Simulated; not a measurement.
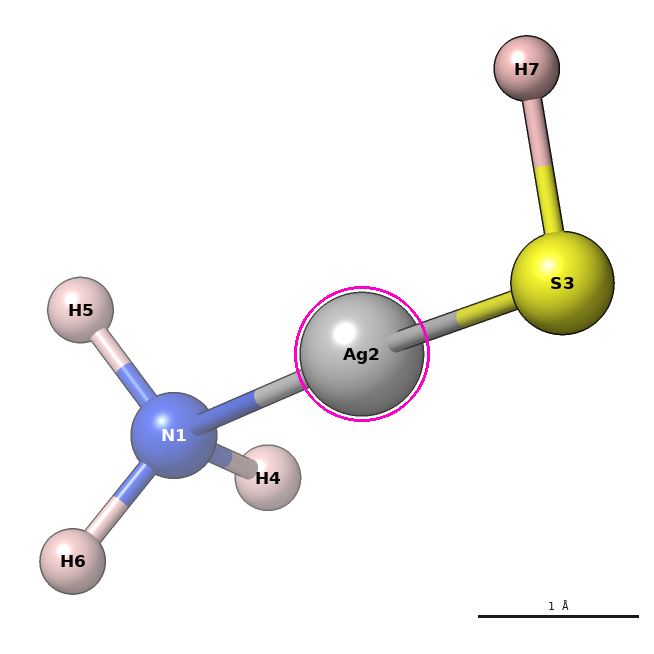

Orthographic view. Distant atoms are faded towards the background colour. The species is neutral and a spin singlet. The computed structure is the end point of a PBE-D4/def2-SVP optimisation. No frequency run is at hand to confirm it as a minimum.

**Which atoms are bonded to the circled atom?**

The circled atom is Ag2; it is bonded to N1, S3.

**Which atom is farthest from the viewer?**

H4, 2.0 Å behind the mean position.

**Of N1 and Ag2, which is nearer the viewer?**

Ag2; the bond to N1 points away from the viewer, so it looks shorter than its 2.19 Å.

Run time: the calculation behind this (7 atoms in its input) took 17 s on 4 threads (processor not recorded). The program was a development build.
